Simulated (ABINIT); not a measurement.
## AlGaP2 (zincblende [001] superlattice) (P-4m2): G0W0 with ABINIT, start to end

How does a plane-wave GW calculation on AlGaP2 (zincblende [001] superlattice) (P-4m2) run from the first input to the gap?

Method: LDA and many-body steps on it, plane waves, in ABINIT 10.8.3.

The structure was built from a prototype and need not be the compound's stable phase.

## 1. The starting structure

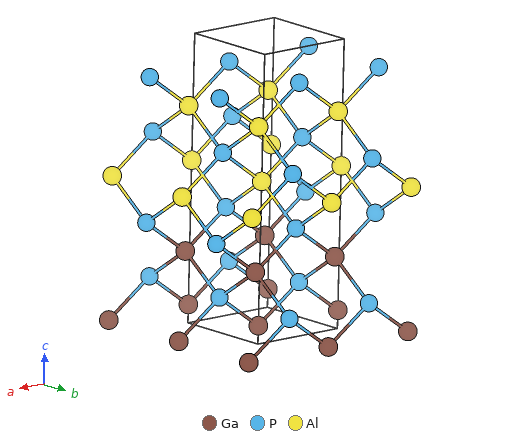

The cell as given, from a free direction (gallium brown, phosphorus blue, aluminium yellow). 2×2×1 cells are drawn. Some periodic images of atoms are drawn too.

The structure was relaxed with LDA. The structure type comes from a generator and need not be one that this composition takes. The runs that relaxed it are not among those shown.

## 2. Ground state

This step: ABINIT 10.8.3; DFT, LDA, plane waves, norm-conserving pseudopotentials.

The ground-state density comes first.

File run.abi:

```
acell 3*1.0 Angstrom
rprim 
  3.830688026616 0.000000000000 0.000000000000
  0.000000000000 3.830688026616 0.000000000000
  0.000000000000 0.000000000000 10.811721954757
ntypat 3
znucl 31 15 13
natom 8
typat 1 2 1 2 3 2 3 2
xred 
  -0.000000000000 0.000000000000 0.063441387724
  0.500000000000 0.000000000000 0.187500000000
  0.500000000000 0.500000000000 0.311558612276
  -0.000000000000 0.500000000000 0.436103697688
  -0.000000000000 0.000000000000 0.561612115220
  0.500000000000 0.000000000000 0.687500000000
  0.500000000000 0.500000000000 0.813387884780
  -0.000000000000 0.500000000000 0.938896302312
pp_dirpath "pseudos"
pseudos "Ga.upf, P.upf, Al.upf"
ecut 45
ngkpt 4 4 2
nshiftk 1
shiftk 0 0 0
kptopt 1
chksymbreak 0
nband 42
occopt 1
tolvrs 1e-08
nstep 60
prtwf 0
optforces 0
optstress 0
indata_prefix "in"
outdata_prefix "out"
tmpdata_prefix "tmp"
```

Command:

```bash
> OMP_NUM_THREADS=1 mpirun -n 8 abinit run.abi > log
```

Numbers of over 12 decimals in the logs are rounded to 6 here.

The log of the run:

```text
.Version 10.8.3 of ABINIT. v10.8.2 released Aug 2026.

 Symmetries : space group P-4 m 2 (#115); Bravais tP (primitive tetrag.)
================================================================================
 Values of the parameters that define the memory need of the present run
     intxc =       0    ionmov =       0      iscf =       7    lmnmax =       6
     lnmax =       6     mgfft =     125  mpssoang =       3    mqgrid =    6170
     natom =       8  nloc_mem =       1    nspden =       1   nspinor =       1
    nsppol =       1      nsym =       8    n1xccc =    2501    ntypat =       3
    occopt =       1   xclevel =       1
-    mband =          42        mffmem =           1         mkmem =           2
       mpw =       15476          nfft =      253125          nkpt =          12
================================================================================
  Rough estimation (10% accuracy) of disk space for files :
================================================================================

--------------------------------------------------------------------------------
------------- Echo of variables that govern the present computation ------------
--------------------------------------------------------------------------------
 -outvars: echo values of preprocessed input variables --------
            acell      1.8897261259E+00  1.8897261259E+00  1.8897261259E+00 Bohr

      chksymbreak           0
             ecut      4.50000000E+01 Hartree
-          fftalg         312

              ixc       -1012
              kpt      0.00000000E+00  0.00000000E+00  0.00000000E+00
                       2.50000000E-01  0.00000000E+00  0.00000000E+00
                       5.00000000E-01  0.00000000E+00  0.00000000E+00
                       2.50000000E-01  2.50000000E-01  0.00000000E+00
                       5.00000000E-01  2.50000000E-01  0.00000000E+00
                       5.00000000E-01  5.00000000E-01  0.00000000E+00
                       0.00000000E+00  0.00000000E+00  5.00000000E-01
                       2.50000000E-01  0.00000000E+00  5.00000000E-01
                       5.00000000E-01  0.00000000E+00  5.00000000E-01
                       2.50000000E-01  2.50000000E-01  5.00000000E-01
                       5.00000000E-01  2.50000000E-01  5.00000000E-01
[...]
kptrlatt        4    0    0      0    4    0      0    0    2
          kptrlen      2.89558050E+01
P           mkmem           2
            natom           8
            nband          42
            ngfft          45      45     125
             nkpt          12
            nstep          60
             nsym           8
           ntypat           3
              occ      2.000000  2.000000  2.000000  2.000000  2.000000  2.000000
                       2.000000  2.000000  2.000000  2.000000  2.000000  2.000000
                       2.000000  2.000000  2.000000  2.000000  2.000000  2.000000
                       2.000000  2.000000  2.000000  2.000000  2.000000  2.000000
                       2.000000  2.000000  2.000000  2.000000  2.000000  2.000000
                       2.000000  2.000000  2.000000  2.000000  0.000000  0.000000
                       0.000000  0.000000  0.000000  0.000000  0.000000  0.000000
        optforces           0
        optstress           0
            prtwf           0
            rprim      3.8306880266E+00  0.0000000000E+00  0.0000000000E+00
[...]
spgroup         115

           tolvrs      1.00000000E-08

             xred      0.0000000000E+00  0.0000000000E+00  6.3441387724E-02
[...]
znucl       31.00000   15.00000   13.00000

================================================================================

 chkinp: Checking input parameters for consistency.

================================================================================
== DATASET  1 ==================================================================
-   mpi_nproc: 8, omp_nthreads: 1 (-1 if OMP is not activated)
-    --> not optimal distribution: autoparal keyword recommended in input file <--

--- !DatasetInfo
iteration_state: {dtset: 1, }
dimensions: {natom: 8, nkpt: 12, mband: 42, nsppol: 1, nspinor: 1, nspden: 1, mpw: 15476, }
cutoff_energies: {ecut:  45.0, pawecutdg:  -1.0, }
electrons: {nelect:   6.80000000E+01, charge:   0.00000000E+00, occopt:   1.00000000E+00, tsmear:   1.00000000E-02, }

 Real(R)+Recip(G) space primitive vectors, cartesian coordinates (Bohr,Bohr^-1):
 R(1)=  7.2389512  0.0000000  0.0000000  G(1)=  0.1381416  0.0000000  0.0000000
 R(2)=  0.0000000  7.2389512  0.0000000  G(2)=  0.0000000  0.1381416  0.0000000
 R(3)=  0.0000000  0.0000000 20.4311934  G(3)=  0.0000000  0.0000000  0.0489448
 Unit cell volume ucvol=  1.0706439E+03 bohr^3
 Angles (23,13,12)=  9.00000000E+01  9.00000000E+01  9.00000000E+01 degrees

 getcut: wavevector=  0.0000  0.0000  0.0000  ngfft=  45  45 125
         ecut(hartree)=     45.000   => boxcut(ratio)=   2.00982

--- Pseudopotential description ------------------------------------------------
- Ga Generated using ONCVPSP code by D. R. Hamann
- 31.00000  21.00000  180309                  znucl, zion, pspdat
12 -1012 2 -1 1858                            pspcod,pspxc,lmax,lloc,mmax
     nproj     2     2     2
  pspatm : epsatm=   21.89818218
[...]
nproj     2     2     2
  pspatm : epsatm=    0.57439143
         --- l  ekb(1:nproj) -->
[...]
pspatm: atomic psp has been read  and splines computed

   4.96887410E+03                                ecore*ucvol(ha*bohr**3)
--------------------------------------------------------------------------------

_setup2: Arith. and geom. avg. npw (full set) are   15440.219   15440.181

================================================================================

--- !BeginCycle
iteration_state: {dtset: 1, }
solver: {iscf: 7, nstep: 60, nline: 4, wfoptalg: 0, }
tolerances: {tolvrs: 1.00E-08, }

     iter   Etot(hartree)      deltaE(h)  residm     vres2
 ETOT  1  -502.34318489719    -5.023E+02 4.808E-01 3.268E+05
 ETOT  2  -502.27269584991     7.049E-02 1.425E-01 6.674E+05
 ETOT  3  -525.46180140572    -2.319E+01 9.028E-02 4.115E+04
 ETOT  4  -526.45249504623    -9.907E-01 4.033E-02 3.445E+04
 ETOT  5  -527.17302883829    -7.205E-01 1.884E-02 2.429E+04
 ETOT  6  -528.00867943911    -8.357E-01 1.645E-02 1.157E+04
 ETOT  7  -528.27414689654    -2.655E-01 2.232E-02 6.693E+03
 ETOT  8  -528.48866750939    -2.145E-01 4.006E-02 2.292E+03
 ETOT  9  -528.49355696026    -4.889E-03 6.806E-03 1.643E+03
 ETOT 10  -528.56669799652    -7.314E-02 2.926E-03 3.676E+01
 ETOT 11  -528.56803836838    -1.340E-03 1.785E-03 4.634E-01
 ETOT 12  -528.56805962818    -2.126E-05 4.932E-04 2.230E-01
 ETOT 13  -528.56807029820    -1.067E-05 2.201E-03 2.398E-02
 ETOT 14  -528.56807110549    -8.073E-07 2.843E-03 8.953E-04
 ETOT 15  -528.56807113468    -2.919E-08 5.513E-03 6.202E-06
 ETOT 16  -528.56807113482    -1.361E-10 7.116E-04 1.534E-06
 ETOT 17  -528.56807113489    -7.401E-11 6.796E-04 2.066E-09

 At SCF step   17       vres2   =  2.07E-09 < tolvrs=  1.00E-08 =>converged.

--- !ResultsGS
iteration_state: {dtset: 1, }
comment   : Summary of ground state results
lattice_vectors:
- [  7.2389512,   0.0000000,   0.0000000, ]
- [  0.0000000,   7.2389512,   0.0000000, ]
- [  0.0000000,   0.0000000,  20.4311934, ]
lattice_lengths: [   7.23895,    7.23895,   20.43119, ]
lattice_angles: [ 90.000,  90.000,  90.000, ] # degrees, (23, 13, 12)
lattice_volume:   1.0706439E+03
convergence: {deltae: -7.401E-11, res2:  2.066E-09, residm:  6.796E-04, diffor:  0.000E+00, }
etotal    :  -5.28568071E+02
entropy   :   0.00000000E+00
fermie    :   1.77455245E-01
cartesian_stress_tensor: null
pressure_GPa: null
xred      :
- [  0.0000E+00,   0.0000E+00,   6.3441E-02, Ga]
- [  5.0000E-01,   0.0000E+00,   1.8750E-01,  P]
- [  5.0000E-01,   5.0000E-01,   3.1156E-01, Ga]
- [  0.0000E+00,   5.0000E-01,   4.3610E-01,  P]
- [  0.0000E+00,   0.0000E+00,   5.6161E-01, Al]
- [  5.0000E-01,   0.0000E+00,   6.8750E-01,  P]
- [  5.0000E-01,   5.0000E-01,   8.1339E-01, Al]
- [  0.0000E+00,   5.0000E-01,   9.3890E-01,  P]
cartesian_forces: null
force_length_stats: {min: null, max: null, mean: null, }

 Integrated electronic density in atomic spheres:
 ------------------------------------------------
 Atom  Sphere_radius  Integrated_density
[...]
================================================================================

 ----iterations are completed or convergence reached----

 Mean square residual over all n,k,spin=   34.007E-07; max=  67.957E-05
 reduced coordinates (array xred) for    8 atoms
[...]
0.000000000000      0.500000000000      0.436103697688
       0.000000000000      0.000000000000      0.561612115220
       0.500000000000      0.000000000000      0.687500000000
       0.500000000000      0.500000000000      0.813387884780
       0.000000000000      0.500000000000      0.938896302312
 rms dE/dt=  0.0000E+00; max dE/dt=  0.0000E+00; dE/dt below (all hartree)
    1       0.000000000000      0.000000000000      0.000000000000
    2       0.000000000000      0.000000000000      0.000000000000
    3       0.000000000000      0.000000000000      0.000000000000
    4       0.000000000000      0.000000000000      0.000000000000
    5       0.000000000000      0.000000000000      0.000000000000
    6       0.000000000000      0.000000000000      0.000000000000
    7       0.000000000000      0.000000000000      0.000000000000
    8       0.000000000000      0.000000000000      0.000000000000

 cartesian coordinates (angstrom) at end:
    1      0.000000     0.000000     0.685911
    2      1.915344     0.000000     2.027198
    3      1.915344     1.915344     3.368485
    4      0.000000     1.915344     4.715032
    5      0.000000     0.000000     6.071994
    6      1.915344     0.000000     7.433059
    7      1.915344     1.915344     8.794124
    8      0.000000     1.915344    10.151086
 length scales=  1.889726125908  1.889726125908  1.889726125908 bohr
              =  1.000000000000  1.000000000000  1.000000000000 angstroms
 prteigrs : about to open file out_EIG
 Fermi (or HOMO) energy (hartree) =   0.17746   Average Vxc (hartree)=  -0.36006
 Eigenvalues (hartree) for nkpt=  12  k points:
 kpt#   1, nband= 42, wtk=  0.03125, kpt=  0.0000  0.0000  0.0000 (reduced coord)
  -5.06225   -5.06225   -3.26723   -3.26720   -3.26700   -3.26700   -3.26686   -3.26686
  -0.35981   -0.35744   -0.35589   -0.35589   -0.35468   -0.35468   -0.35382   -0.35310
  -0.35235   -0.35190   -0.27271   -0.23406   -0.23155   -0.16781   -0.05144    0.05432
   0.05549    0.08534    0.08534    0.11976    0.11976    0.12031    0.12031    0.17723
   0.17746    0.17746    0.22844    0.24645    0.25528    0.26686    0.27787    0.31808
   0.32888    0.32904
 prteigrs : prtvol=0 or 1, do not print more k-points.

--- !EnergyTerms
iteration_state     : {dtset: 1, }
comment             : Components of total free energy in Hartree
kinetic             :  2.52043113427513E+02
hartree             :  3.17159090418270E+02
xc                  : -6.09961817965254E+01
Ewald energy        : -1.56933447285795E+02
psp_core            :  4.64101480968595E+00
local_psp           : -7.71128610353934E+02
non_local_psp       : -1.13353050354107E+02
total_energy        : -5.28568071134893E+02
total_energy_eV     : -1.43830699409447E+04
band_energy         : -6.66068975926045E+01

== END DATASET(S) ==============================================================
================================================================================

 -outvars: echo values of variables after computation  --------
           etotal     -5.2856807113E+02
            nband          42
             nkpt          12
          spgroup         115
 [... the other variables as echoed above ...]

 Calculation completed.
```

The job ended after 2.3 min (8 MPI ranks of Arm Neoverse N1, shared host; peak memory 1.1 GiB).

This step gave:

```yaml
total_energy: -14383.0699 eV
gap: 1.370 eV
k_of_the_valence_top: 0, 0, 0
k_of_the_conduction_bottom: 0.5, 0.5, 0
least_direct_gap: 1.387 eV
```

The gap is indirect, with the least direct gap 0.017 eV higher.

## 3. Empty states on the mesh, 4×4×1 mesh, 249 bands

The sums over transitions need many empty states on a uniform mesh; this step solves for them.

Edit run.abi of step 2 so:

```diff
@@ -21,3 +21,3 @@
 ecut 45
-ngkpt 4 4 2
+ngkpt 4 4 1
 nshiftk 1
@@ -26,9 +26,10 @@
 chksymbreak 0
-nband 42
-occopt 1
-tolvrs 1e-08
+iscf -2
+irdden 1
+istwfk *1
+nband 249
+nbdbuf 22
+tolwfr 1e-09
 nstep 60
-prtwf 0
-optforces 0
-optstress 0
+prtvol 0
 indata_prefix "in"
```

Command:

```bash
> OMP_NUM_THREADS=1 mpirun -n 6 abinit run.abi > log
```

The log of the run:

```text
.Version 10.8.3 of ABINIT. v10.8.2 released Aug 2026.

 Symmetries : space group P-4 m 2 (#115); Bravais tP (primitive tetrag.)
[... echo of the input left out ...]
== DATASET  1 ==================================================================
-   mpi_nproc: 6, omp_nthreads: 1 (-1 if OMP is not activated)

--- !DatasetInfo
iteration_state: {dtset: 1, }
dimensions: {natom: 8, nkpt: 6, mband: 249, nsppol: 1, nspinor: 1, nspden: 1, mpw: 15521, }
cutoff_energies: {ecut:  45.0, pawecutdg:  -1.0, }
electrons: {nelect:   6.80000000E+01, charge:   0.00000000E+00, occopt:   1.00000000E+00, tsmear:   1.00000000E-02, }

 Real(R)+Recip(G) space primitive vectors, cartesian coordinates (Bohr,Bohr^-1):
 R(1)=  7.2389512  0.0000000  0.0000000  G(1)=  0.1381416  0.0000000  0.0000000
 R(2)=  0.0000000  7.2389512  0.0000000  G(2)=  0.0000000  0.1381416  0.0000000
 R(3)=  0.0000000  0.0000000 20.4311934  G(3)=  0.0000000  0.0000000  0.0489448
 Unit cell volume ucvol=  1.0706439E+03 bohr^3
 Angles (23,13,12)=  9.00000000E+01  9.00000000E+01  9.00000000E+01 degrees

 getcut: wavevector=  0.0000  0.0000  0.0000  ngfft=  45  45 125
         ecut(hartree)=     45.000   => boxcut(ratio)=   2.00982

--- Pseudopotential description ------------------------------------------------
- Ga Generated using ONCVPSP code by D. R. Hamann
- 31.00000  21.00000  180309                  znucl, zion, pspdat
12 -1012 2 -1 1858                            pspcod,pspxc,lmax,lloc,mmax
     nproj     2     2     2
  pspatm : epsatm=   21.89818218
         --- l  ekb(1:nproj) -->
             0    4.942386   -1.222782
             1   -5.724586   -1.365263
             2  -10.663097   -3.851155
 pspatm: atomic psp has been read  and splines computed

- P Generated using ONCVPSP code by D. R. Hamann
- 15.00000   5.00000  180309                  znucl, zion, pspdat
12 -1012 2 -1 1298                            pspcod,pspxc,lmax,lloc,mmax
     nproj     2     2     2
  pspatm : epsatm=    7.03163270
         --- l  ekb(1:nproj) -->
[...]
pspatm: atomic psp has been read  and splines computed

- Al Generated using ONCVPSP code by D. R. Hamann
- 13.00000   3.00000  180309                  znucl, zion, pspdat
12 -1012 2 -1 1854                            pspcod,pspxc,lmax,lloc,mmax
     nproj     2     2     2
  pspatm : epsatm=    0.57439143
         --- l  ekb(1:nproj) -->
[...]
pspatm: atomic psp has been read  and splines computed

--------------------------------------------------------------------------------

================================================================================
 prteigrs : about to open file out_EIG
 Non-SCF case, kpt    1 (  0.00000  0.00000  0.00000), residuals and eigenvalues=
  4.82E-10  3.39E-10  3.28E-10  4.97E-10  3.63E-10  4.11E-10  5.45E-10  3.78E-10
  2.44E-10  3.82E-10  2.29E-10  3.75E-10  4.73E-10  5.17E-10  3.58E-10  3.75E-10
  5.91E-10  3.88E-10  4.11E-10  5.63E-10  3.53E-10  7.71E-10  2.43E-10  6.99E-10
[...]
6.33E-04
 -5.0622E+00 -5.0622E+00 -3.2672E+00 -3.2672E+00 -3.2670E+00 -3.2670E+00
 -3.2669E+00 -3.2669E+00 -3.5981E-01 -3.5744E-01 -3.5589E-01 -3.5589E-01
 -3.5468E-01 -3.5468E-01 -3.5382E-01 -3.5310E-01 -3.5234E-01 -3.5190E-01
[...]
2.3295E+00  2.3295E+00  2.3536E+00  2.3537E+00  2.3537E+00  2.3703E+00
  2.3703E+00  2.3756E+00  2.4173E+00  2.4188E+00  2.4262E+00  2.4264E+00
[...]
prteigrs : prtvol=0 or 1, do not print more k-points.

--- !ResultsGS
iteration_state: {dtset: 1, }
comment   : Summary of ground state results
lattice_vectors:
- [  7.2389512,   0.0000000,   0.0000000, ]
- [  0.0000000,   7.2389512,   0.0000000, ]
- [  0.0000000,   0.0000000,  20.4311934, ]
lattice_lengths: [   7.23895,    7.23895,   20.43119, ]
lattice_angles: [ 90.000,  90.000,  90.000, ] # degrees, (23, 13, 12)
lattice_volume:   1.0706439E+03
convergence: {deltae:  0.000E+00, res2:  0.000E+00, residm:  9.997E-10, diffor:  0.000E+00, }
etotal    :  -5.28568071E+02
entropy   :   0.00000000E+00
fermie    :   1.77455245E-01
cartesian_stress_tensor: null
pressure_GPa: null
xred      :
- [  0.0000E+00,   0.0000E+00,   6.3441E-02, Ga]
- [  5.0000E-01,   0.0000E+00,   1.8750E-01,  P]
- [  5.0000E-01,   5.0000E-01,   3.1156E-01, Ga]
- [  0.0000E+00,   5.0000E-01,   4.3610E-01,  P]
- [  0.0000E+00,   0.0000E+00,   5.6161E-01, Al]
- [  5.0000E-01,   0.0000E+00,   6.8750E-01,  P]
- [  5.0000E-01,   5.0000E-01,   8.1339E-01, Al]
- [  0.0000E+00,   5.0000E-01,   9.3890E-01,  P]
cartesian_forces: null
force_length_stats: {min: null, max: null, mean: null, }

 Integrated electronic density in atomic spheres:
 ------------------------------------------------
 Atom  Sphere_radius  Integrated_density
[...]
================================================================================

 ----iterations are completed or convergence reached----

 Mean square residual over all n,k,spin=   51.362E-11; max=  99.974E-11
 reduced coordinates (array xred) for    8 atoms
[...]
0.500000000000      0.500000000000      0.813387884780
       0.000000000000      0.500000000000      0.938896302312

 cartesian coordinates (angstrom) at end:
    1      0.000000     0.000000     0.685911
    2      1.915344     0.000000     2.027198
    3      1.915344     1.915344     3.368485
[...]
7      1.915344     1.915344     8.794124
    8      0.000000     1.915344    10.151086
 length scales=  1.889726125908  1.889726125908  1.889726125908 bohr
              =  1.000000000000  1.000000000000  1.000000000000 angstroms
 prteigrs : about to open file out_EIG
 Eigenvalues (hartree) for nkpt=   6  k points:
 kpt#   1, nband=249, wtk=  0.06250, kpt=  0.0000  0.0000  0.0000 (reduced coord)
[...]
2.30187    2.30470    2.32955    2.32955    2.35356    2.35372    2.35372    2.37028
   2.37028    2.37561    2.41729    2.41876    2.42616    2.42641    2.43010    2.46812
   2.47813
 prteigrs : prtvol=0 or 1, do not print more k-points.

== END DATASET(S) ==============================================================
================================================================================

 -outvars: echo values of variables after computation  --------
            nband         249
             nkpt           6
          spgroup         115
 [... the other variables as echoed above ...]

 Calculation completed.
```

Run time: 6.6 min. Hardware: 6 MPI ranks; peak memory 0.99 GiB; 39 min of CPU time.

Numbers from this step:

- gap: 1.370 eV
- k of the valence top: 0, 0, 0
- k of the conduction bottom: 0.5, 0.5, 0
- least direct gap: 1.387 eV
- k points computed: 6
- lowest point of the top converged band, above the valence top: 54.7665 eV

On this mesh the gap is 1.370 eV.

[end of part 1 of 2]

[Paths, hosts, dates, memory and timing lines, banners, echoed tables and standing remarks are left out of the program output.]

[Logs are printed without paths, hosts, clocks, repeated set-up lines and the standing remarks that a program may print on its own settings, such as how far it seeks lower states.]

[Runs of the session that timed out or met a known fault of the program may be left out.]

[Hosts, paths, dates, database ids (printed as entryN), source tags and the programs' standing remarks are cut or masked in the printed files.]

[G0W0 gaps are taken among the corrected bands and points alone; a level outside them can change the order at an edge.]

[Where the unnamed code stands beside ABINIT at settings called matched, ABINIT's density can come from a denser mesh and the files from another edition; pairs whose starting gaps differed by over 0.03 eV were left out, so agreement reads better than it is.]
